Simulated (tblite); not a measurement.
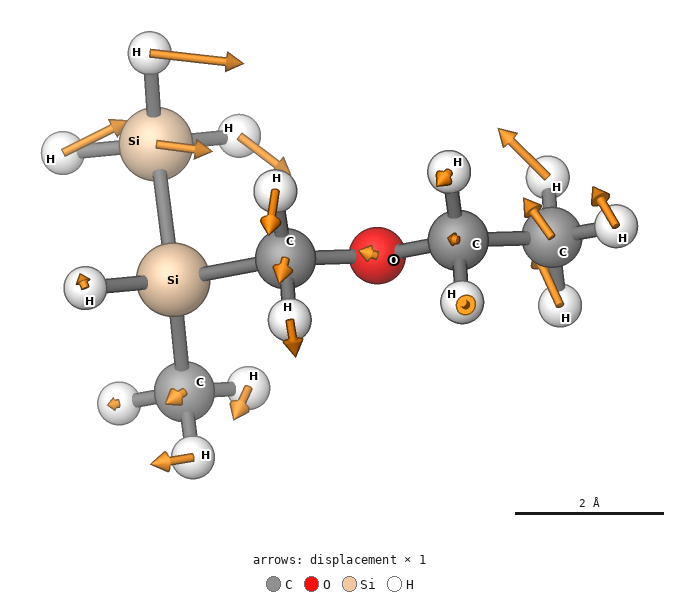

A relaxation of C4H14OSi2. The starting structure is drawn; orange arrows show the displacements, at their true length. The two geometries are superimposed by the best rigid fit.

A ball-and-stick model, seen at a tilt.

Level of theory: GFN2-xTB geometry optimisation, gas phase (tblite). 

Question: Which element moves most?

Answer: Hydrogen: up to 1.30 Å, against 0.79 Å for silicon.

Question: What happened in the run?

Answer: An H atom moves most after the best rigid fit: 1.30 Å. Largest moves by element: H 1.30 Å, Si 0.79 Å, C 0.71 Å, O 0.29 Å. Some distances before and after: C–Si 1.852 → 1.906 Å, C–Si 1.881 → 1.916 Å, H–Si 1.488 → 1.466 Å, C–H 1.107 → 1.087 Å. Bond angles that change, for instance: O–C–Si 115.8° → 102.1°, Si–Si–H 109.4° → 118.9°, Si–C–H 107.2° → 114.7°. Among other motions, groups turn about C–Si by about 30°. Over 187 geometry steps the energy falls by 23.4 kJ/mol. Cost: 2.6 s on 1 thread of Arm Neoverse N1, on a shared host.
